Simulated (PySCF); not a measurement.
# C3H6F2O (SMILES COCC(F)F): what the fields show

```
atom    x (Å)    y (Å)    z (Å)
   C   1.4002   0.0529   0.6458
   O   0.3473   0.9917   0.7867
   C  -0.7081   0.9556  -0.0710
   C  -1.9327   0.2102   0.4205
   F  -1.7413  -1.1479   0.1638
   F  -2.9753   0.5319  -0.3674
   H   2.0271   0.0544   1.5569
   H   0.9778  -0.8953   0.4827
   H   2.0352   0.3217  -0.2244
   H  -1.0271   2.0098  -0.2300
   H  -0.4380   0.6274  -1.0875
   H  -2.2112   0.2610   1.4501
```

Geometry: GFN2-xTB, MD frame at 250 fs, 400 K.

All numbers below come from PBE0/def2-SVPD, SCF density, gas phase in PySCF 2.14.0.

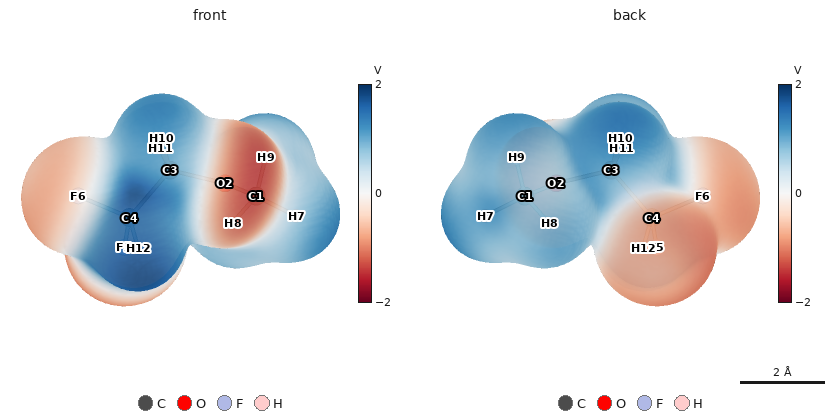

Figure 1. The electrostatic potential painted on the density surface at 0.004 e/bohr³, seen from the front and from behind; red is negative and blue positive.

Q: Which sites attract a positive test charge, and which a negative one?

A: A positive charge is drawn to the negative regions and a negative charge to the positive ones. The most negative region (about −1.3 V, or −30 kcal/mol for a unit charge) lies over O2, the most positive (about +1.7 V, or +39 kcal/mol for a unit charge) over C4 and H12. O2 is a likely acceptor of a hydrogen bond.

Q: What dipole moment does the calculation give?

A: Its dipole moment is 1.67 D.

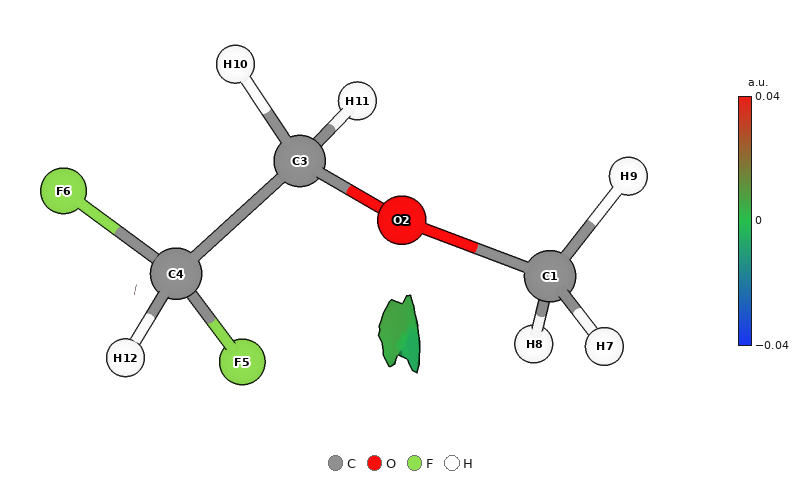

Figure 2. Non-covalent interaction (NCI) plot: the surface where the reduced density gradient is 0.6, for densities under 0.05 a.u., coloured by sign(λ₂)ρ; seen at a tilt.

Q: What holds or crowds the atoms apart from the covalent bonds?

A: Between H8 and C1 on one side and F5 and C4 on the other: a weak contact (green).

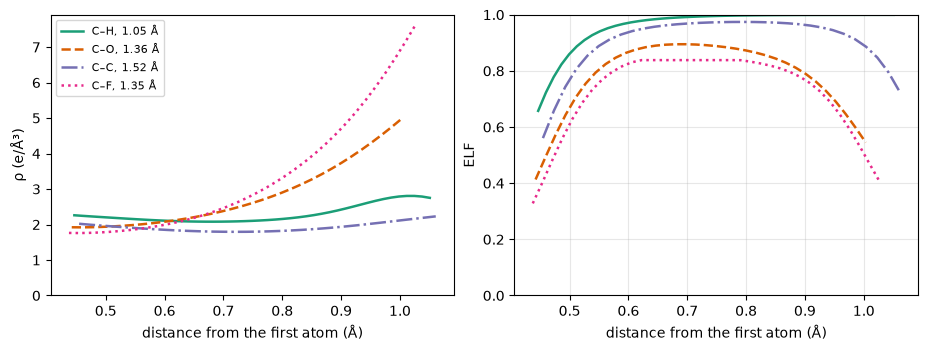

Figure 3. Electron density and electron localisation function along straight lines between neighbouring atoms. The curves leave out the atomic cores.

Q: What kind of bonding do the profiles show?

A: C–H (1.05 Å): ρ is about 2.2 e/Å³ halfway; the ELF climbs to about 1 towards the hydrogen, as it does in any bond to H; a covalent bond by its length.
C–O (1.36 Å): the density is about 2.3 e/Å³ at the midpoint, with its minimum of 1.9 e/Å³ about 0.5 Å from C; the ELF peaks at about 0.90 between the atoms; a polar covalent bond.
C–C (1.52 Å): ρ is about 1.8 e/Å³ halfway; the ELF peaks at about 1 between the atoms, as expected for localised, covalent bonding.
C–F (1.35 Å): the density is about 2.3 e/Å³ at the midpoint, with its minimum of 1.8 e/Å³ about 0.5 Å from C; the ELF peaks at about 0.85 between the atoms, as expected for a polar covalent bond.

Cost: the TDDFT PBE0/def2-SVPD run behind this (12 atoms in its input) took 32 s on one thread of Arm Neoverse N1, with a peak memory of 0.73 GiB. The host was shared with other jobs, which can slow a run.
